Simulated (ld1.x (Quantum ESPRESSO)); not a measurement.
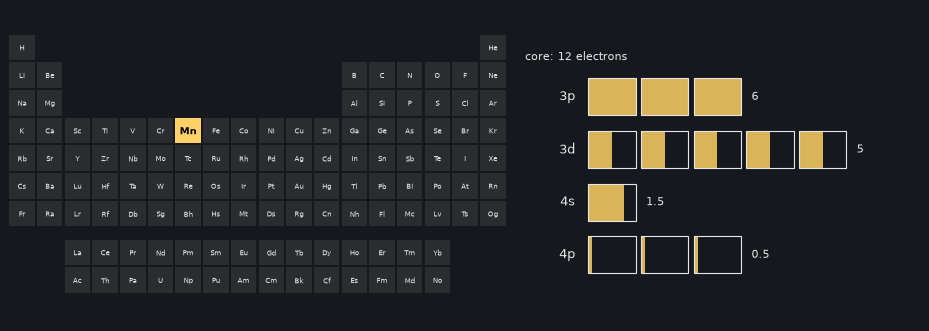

Figure 1. Left, the place of manganese in the periodic table; right, the valence shells of the reference configuration: a box for each of the 2l + 1 orbitals, shaded by the share of the shell that is filled, with the electron count at the right. The shells are those of the unaltered input.

# Mn: pseudopotential generation

- system: manganese (Mn, Z = 25), core [Ne] 3s2, reference valence 3p6 3d5 4s1.5 4p0.5, valence charge 13. (This line and the method describe the unaltered input from which the odd one was made.)
- method: PAW potential, BP86, scalar-relativistic, made with ld1.x (Quantum ESPRESSO) 7.5

**Input file**
```
 &input
   title='Mn', zed=25., rel=1, dft='BP', iswitch=3,
   config='[Ar] 3d5 4s1.5 4p0.5',
   nld=3, rlderiv=2.85, eminld=-6.0, emaxld=5.0, deld=0.02
 /
 &inputp
   pseudotype=3, zval=7.5, lpaw=.true., tm=.true., lloc=-1, rcloc=1.40,
   nlcc=.true., new_core_ps=.true., rcore=1.35,
   which_augfun='BESSEL', rmatch_augfun=1.20,
   file_pseudopw='Mn.UPF', file_wfcaegen='ae.wfc', file_wfcncgen='nc.wfc', file_beta='beta', file_chi='chi', file_wfcusgen='us.wfc'
 /
6
4S  1  0   1.50   0.00  2.00  2.60  0.0
4S  1  0   0.00   3.10  2.00  2.60  0.0
3P  2  1   6.00   0.00  1.30  1.60  0.0
4P  3  1   0.50   0.00  1.30  1.60  0.0
3D  3  2   5.00   0.00  1.55  2.15  0.0
3D  3  2   0.00   1.70  1.55  2.15  0.0
 &test
   configts(1)='3p6 3d5 4s1.5 4p0.5'
 /
```

Hardware: 1 CPU thread, shared host.

Run as:
```bash
ld1.x < Mn.in > Mn.out
```

**The program's output**
```
     Program LD1 v.7.5

 %%%%%%%%%%%%%%%%%%%%%%%%%%%%%%%%%%%%%%%%%%%%%%%%%%%%%%%%%%%%%%%%%%%%%%%%%%%%%%
     Error in routine ld1_readin (1):
     supplied (  7.50) and calculated ( 13.00) valence charge do not match
 %%%%%%%%%%%%%%%%%%%%%%%%%%%%%%%%%%%%%%%%%%%%%%%%%%%%%%%%%%%%%%%%%%%%%%%%%%%%%%

     stopping ...
```

**Outcome**

| quantity | value |
| --- | --- |
| outcome | refused by the program |

**Diagnosis**

This input holds a deliberate fault: valence charge typed as zval=7.5. The generator stopped with the message “ld1_readin: supplied (  7.50) and calculated ( 13.00) valence charge do not match”.

Timing: the calculation behind this lasted 0.01 s of wall time on one thread (processor not recorded).
